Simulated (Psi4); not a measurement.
**AlH (charge +1): single-point calculation**

The run: single-point calculation of AlH, charge +1, multiplicity 2. Method and program: B3LYP/6-311G**, UKS, dispersion D3(BJ) (Psi4 1.11).

The geometry was optimised with B3LYP/6-311G**.

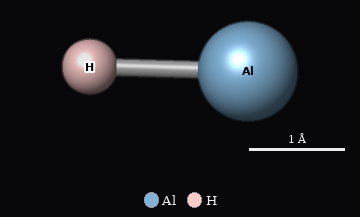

*The input geometry (ball-and-stick view, seen at an oblique angle). Sticks mark near contacts.*

### Input (input.dat)
```
memory 1.6 GB

molecule {
  1 2
  Al     0.00000000     0.00000000    -0.00360182
  H      0.00000000     0.00000000     3.14543780
  units au
  symmetry c1
}

set basis 6-311G**
set reference uks

e_tot, wfn = energy("b3lyp-d3(bj)", return_wfn=True)
print_variables()
```

Launched with:
```bash
psi4 -n 1 input.dat output.dat
```

### What the program printed
```
Psi4 1.11 release

   => Loading Basis Set <=

    Name: 6-311G**
    Role: ORBITAL
    Keyword: BASIS

   => B3LYP-D3(BJ): Empirical Dispersion <=

        s6 =       1.000000
        s8 =       1.988900
        a1 =       0.398100
        a2 =       4.421100

         ---------------------------------------------------------
                                   SCF
                              UKS Reference
                        1 Threads,   1525 MiB Core
         ---------------------------------------------------------

  ==> Geometry <==

    Molecular point group: c1
    Full point group: C_inf_v

    Geometry (in Bohr), charge = 1, multiplicity = 2:

       Center              X                  Y                   Z               Mass
    ------------   -----------------  -----------------  -----------------  -----------------
         AL           0.000000000000     0.000000000000    -0.113388821774    26.981538530000
         H            0.000000000000     0.000000000000     3.035650798226     1.007825032230

  Running in c1 symmetry.

  Rotational constants: A = ************  B =      6.24855  C =      6.24855 [cm^-1]
  Rotational constants: A = ************  B = 187326.77493  C = 187326.77493 [MHz]
  Nuclear repulsion =    4.128242756120040

  Charge       = 1
  Multiplicity = 2
  Electrons    = 13
  Nalpha       = 7
  Nbeta        = 6

  ==> Algorithm <==

  SCF Algorithm Type is DF.
  DIIS enabled.
  MOM disabled.
  Fractional occupation disabled.
  Guess Type is SAD.
  Energy threshold   = 1.00e-06
  Density threshold  = 1.00e-06
  Integral threshold = 1.00e-12

  ==> Primary Basis <==

  Basis Set: 6-311G**
    Blend: 6-311G**
    Number of shells: 16
    Number of basis functions: 32
    Number of Cartesian functions: 33
    Spherical Harmonics?: true
    Max angular momentum: 2

  ==> DFT Potential <==

   => LibXC <=

    Version 7.1.2

   => Composite Functional: B3LYP-D3BJ2B <=

    B3LYP-d3bj2b Hyb-GGA Exchange-Correlation Functional

    Deriv               =              1
    GGA                 =           TRUE
    Meta                =          FALSE

    Exchange Hybrid     =           TRUE
    MP2 Hybrid          =          FALSE

   => Exchange Functionals <=

    0.0800   Slater exchange
    0.7200         Becke 88

   => Exact (HF) Exchange <=

    0.2000               HF

   => Correlation Functionals <=

    0.1900   Vosko, Wilk & Nusair (VWN5_RPA)
    0.8100   Lee, Yang & Parr

   => LibXC Density Thresholds  <==

    XC_HYB_GGA_XC_B3LYP:  1.00E-15

   => Molecular Quadrature <=

    Radial Scheme          =       TREUTLER
    Pruning Scheme         =           NONE
    Nuclear Scheme         =       TREUTLER

    Blocking Scheme        =         OCTREE
    BS radius alpha        =              1
    Pruning alpha          =              1
    Radial Points          =             75
    Spherical Points       =            302
    Total Points           =          43819
    Total Blocks           =            402
    Max Points             =            253
    Max Functions          =             32
    Weights Tolerance      =       1.00E-15

   => Loading Basis Set <=

    Name: (6-311G** AUX)
    Role: JKFIT
    Keyword: DF_BASIS_SCF

  ==> Integral Setup <==

  DFHelper Memory: AOs need 0.002 GiB; user supplied 1.083 GiB.
  SCF_SUBTYPE=INCORE selected. In-core MEM_DF algorithm will be used.
  Using in-core AOs.

  ==> MemDFJK: Density-Fitted J/K Matrices <==

    J tasked:                   Yes
    K tasked:                   Yes
    wK tasked:                   No
    Memory [MiB]:              1108
    Algorithm:                 Core
    Schwarz Cutoff:           1E-12
    Mask sparsity (%):       0.0000
    Fitting Condition:        1E-10

   => Auxiliary Basis Set <=

  Basis Set: (6-311G** AUX)
    Blend: CC-PVTZ-JKFIT
    Number of shells: 47
    Number of basis functions: 151
    Number of Cartesian functions: 180
    Spherical Harmonics?: true
    Max angular momentum: 4

  Cached 100.0% of DFT collocation blocks in 0.035 [GiB].

  Minimum eigenvalue in the overlap matrix is 3.3681245814E-02.
  Reciprocal condition number of the overlap matrix is 8.7585661455E-03.
    Using symmetric orthogonalization.

  ==> Pre-Iterations <==

  SCF Guess: Superposition of Atomic Densities via on-the-fly atomic UHF (no occupation information).

   -------------------------
    Irrep   Nso     Nmo
   -------------------------
     A         32      32
   -------------------------
    Total      32      32
   -------------------------

  ==> Iterations <==

                           Total Energy        Delta E     RMS |[F,P]|

   @DF-UKS iter SAD:  -242.62547855259524   -2.42625e+02   0.00000e+00
   @DF-UKS iter   1:  -242.67883379862712   -5.33552e-02   6.01554e-03 DIIS/ADIIS
   @DF-UKS iter   2:  -242.69135035004226   -1.25166e-02   3.27340e-03 DIIS/ADIIS
   @DF-UKS iter   3:  -242.70130571813883   -9.95537e-03   5.93710e-04 DIIS/ADIIS
   @DF-UKS iter   4:  -242.70165761281950   -3.51895e-04   2.37706e-04 DIIS/ADIIS
   @DF-UKS iter   5:  -242.70173917279169   -8.15600e-05   4.31012e-05 DIIS
   @DF-UKS iter   6:  -242.70174451938240   -5.34659e-06   1.02061e-05 DIIS
   @DF-UKS iter   7:  -242.70174477433477   -2.54952e-07   2.17908e-06 DIIS
   @DF-UKS iter   8:  -242.70174479010538   -1.57706e-08   2.92196e-07 DIIS
  Energy and wave function converged.

  ==> Post-Iterations <==

   Electrons on quadrature grid:
      Nalpha   =    6.9999995032 ; deviation = -4.968e-07
      Nbeta    =    5.9999998107 ; deviation = -1.893e-07
      Ntotal   =   12.9999993139 ; deviation = -6.861e-07

   @Spin Contamination Metric:   9.553004646E-03
   @S^2 Expected:                7.500000000E-01
   @S^2 Observed:                7.595530046E-01
   @S   Expected:                5.000000000E-01
   @S   Observed:                5.000000000E-01

    Orbital Energies [Eh]
    ---------------------

    Alpha Occupied:

       1A    -56.360136     2A     -4.460816     3A     -3.014507
       4A     -3.014507     5A     -3.010593     6A     -0.663151
       7A     -0.510924

    Alpha Virtual:

       8A     -0.319821     9A     -0.319821    10A     -0.188331
      11A     -0.085492    12A     -0.066039    13A     -0.066039
      14A     -0.065332    15A      0.144688    16A      0.159557
      17A      0.159557    18A      0.183170    19A      0.183170
      20A      0.342862    21A      0.405924    22A      0.408341
      23A      0.408341    24A      1.136462    25A      1.136462
      26A      1.558998    27A      2.185299    28A      3.728806
      29A      7.548676    30A      7.548676    31A      7.681374
      32A    119.612049

    Beta Occupied:

       1A    -56.357025     2A     -4.456573     3A     -3.011821
       4A     -3.011821     5A     -3.003849     6A     -0.621125

    Beta Virtual:

       7A     -0.397528     8A     -0.303475     9A     -0.303475
      10A     -0.154605    11A     -0.080087    12A     -0.062471
      13A     -0.062471    14A     -0.051695    15A      0.166413
      16A      0.188431    17A      0.188431    18A      0.200161
      19A      0.200161    20A      0.372646    21A      0.415581
      22A      0.415581    23A      0.435292    24A      1.193067
      25A      1.193067    26A      1.610502    27A      2.258595
      28A      3.738091    29A      7.552036    30A      7.552036
      31A      7.688935    32A    119.615682

    Final Occupation by Irrep:
              A
    DOCC [     6 ]
    SOCC [     1 ]
    NA   [     7 ]
    NB   [     6 ]

  @DF-UKS Final Energy:  -242.70174479010538

   => Energetics <=

    Nuclear Repulsion Energy =              4.1282427561200397
    One-Electron Energy =                -341.3851932593826746
    Two-Electron Energy =                 109.6563605937998318
    DFT Exchange-Correlation Energy =     -15.1002662735324282
    Empirical Dispersion Energy =          -0.0008886071101188
    VV10 Nonlocal Energy =                  0.0000000000000000
    Total Energy =                       -242.7017447901053799

  UHF NO Occupations:
  HONO-2 :    5  A 1.9999989
  HONO-1 :    6  A 1.9952149
  HONO-0 :    7  A 1.0000000
  LUNO+0 :    8  A 0.0047851
  LUNO+1 :    9  A 0.0000011
  LUNO+2 :   10  A 0.0000009
  LUNO+3 :   11  A 0.0000009

Computation Completed

Properties will be evaluated at   0.000000,   0.000000,   0.000000 [a0]

Properties computed using the SCF density matrix

 Multipole Moments:

 ------------------------------------------------------------------------------------
     Multipole            Electronic (a.u.)      Nuclear  (a.u.)        Total (a.u.)
 ------------------------------------------------------------------------------------

 L = 1.  Multiply by 2.5417464519 to convert [e a0] to [Debye]
 Dipole X            :          0.0000000            0.0000000            0.0000000
 Dipole Y            :         -0.0000000            0.0000000           -0.0000000
 Dipole Z            :         -1.6791886            1.5615961           -0.1175925
 Magnitude           :                                                    0.1175925

 ------------------------------------------------------------------------------------

	total time  =          2 seconds =       0.03 minutes

  Variable Map:
  ----------------------------------------------------------------------------
  "B3LYP-D3(BJ) DISPERSION CORRECTION ENERGY" =>      -0.000888607110
  "CURRENT ENERGY"                            =>    -242.701744790105
  "CURRENT REFERENCE ENERGY"                  =>    -242.701744790105
  "DD SOLVATION ENERGY"                       =>       0.000000000000
  "DFT FUNCTIONAL TOTAL ENERGY"               =>    -242.700856182995
  "DFT TOTAL ENERGY"                          =>    -242.701744790105
  "DFT VV10 ENERGY"                           =>       0.000000000000
  "DFT XC ENERGY"                             =>     -15.100266273532
  "DISPERSION CORRECTION ENERGY"              =>      -0.000888607110
  "GRID ELECTRONS ALPHA"                      =>       6.999999503184
  "GRID ELECTRONS BETA"                       =>       5.999999810721
  "GRID ELECTRONS TOTAL"                      =>      12.999999313906
  "NUCLEAR REPULSION ENERGY"                  =>       4.128242756120
  "ONE-ELECTRON ENERGY"                       =>    -341.385193259383
  "PCM POLARIZATION ENERGY"                   =>       0.000000000000
  "PE ENERGY"                                 =>       0.000000000000
  "SCF ITERATION ENERGY"                      =>    -242.701744790105
  "SCF ITERATIONS"                            =>       8.000000000000
  "SCF TOTAL ENERGY"                          =>    -242.701744790105
  "TWO-ELECTRON ENERGY"                       =>     109.656360593800
  "XC GRID RADIAL POINTS"                     =>      75.000000000000
  "XC GRID SPHERICAL POINTS"                  =>     302.000000000000
  "XC GRID TOTAL POINTS"                      =>   43819.000000000000

  Array Variable Map:
  ----------------------------------------------------------------------------
  "CURRENT DIPOLE"                            =>       0.000000000000 ... -0.117592459339 1 by 3
  "SCF DIPOLE"                                =>       0.000000000000 ... -0.117592459339 1 by 3
  "SCF TOTAL ENERGIES"                        =>    -242.625478552595 ... -242.701744790105 1 by 9

    Psi4 run time: 0:00:02.16
```

### Summary

| quantity | value |
| --- | --- |
| outcome | converged |
| total energy | −242.701745 hartree |
| dispersion energy | −0.000889 hartree |
| basis functions | 32 |
| ⟨S²⟩ | 0.760 |
| hardware | 1 thread of AMD EPYC (Zen 5), 128 GiB of memory available, shared host |
| wall time | 3.3 s |
| peak memory | 0.23 GiB |
